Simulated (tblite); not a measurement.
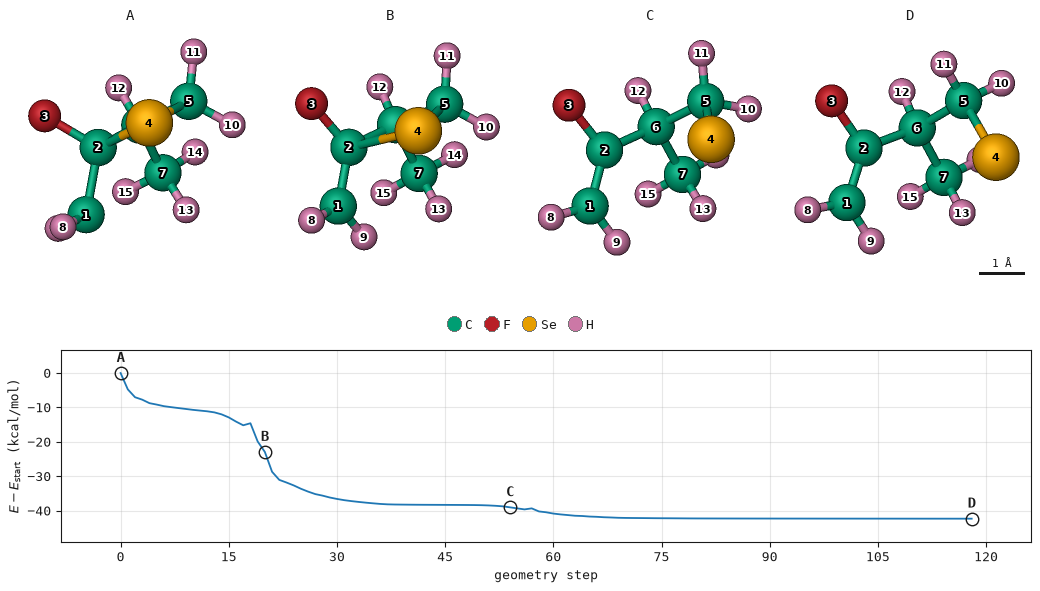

Frames of a relaxation of C5H8FSe (multiplicity 2), marked on the history of the run. The picture is a ball-and-stick view, seen from a free direction.

Theory: tblite 0.8.0, GFN2-xTB geometry optimisation, gas phase. 

Describe the path.

Answer. Se4 moves most after the best rigid fit: 1.71 Å. By element the largest moves are Se 1.71 Å, H 1.06 Å, C 0.51 Å, F 0.38 Å. Some distances before and after: C2–Se4 1.943 → 3.304 Å, C1–Se4 2.863 → 3.675 Å, Se4–C6 2.591 → 2.941 Å, C1–C2 1.529 → 1.318 Å. Bonds break: C2–Se4 (1.94 → 3.30 Å). Bond angles that change, for instance: Se4–C5–C6 96.1° → 114.0°, C2–C6–C5 96.2° → 109.3°, C1–C2–C6 117.3° → 129.5°. Groups turn about C5–C6 by about 60°. Over 118 geometry steps the energy falls by 42.3 kcal/mol. From step 0 to 20: H9 moves most (1.06 Å), energy −22.9 kcal/mol. From step 20 to 54: Se4 moves most (0.77 Å), energy −16.1 kcal/mol. From step 54 to 118: Se4 moves most (0.77 Å), energy −3.29 kcal/mol.

```csv
step,"E − E(0), kcal/mol"
0,0.00
1,-4.75
2,-7.02
3,-7.73
4,-8.75
5,-9.16
6,-9.62
7,-9.90
8,-10.17
9,-10.42
10,-10.69
16,-14.10
21,-28.69
27,-35.17
33,-37.44
38,-38.19
44,-38.29
50,-38.39
55,-39.32
61,-41.07
67,-41.89
73,-42.15
78,-42.22
84,-42.26
90,-42.27
95,-42.28
101,-42.29
107,-42.30
112,-42.31
118,-42.31
```

The GFN2-xTB geometry optimisation behind this (15 atoms in its input) took 0.6 s of wall time on one thread of Arm Neoverse V2, with a peak memory of 0.18 GiB. The host was shared with other jobs, which can slow a run.
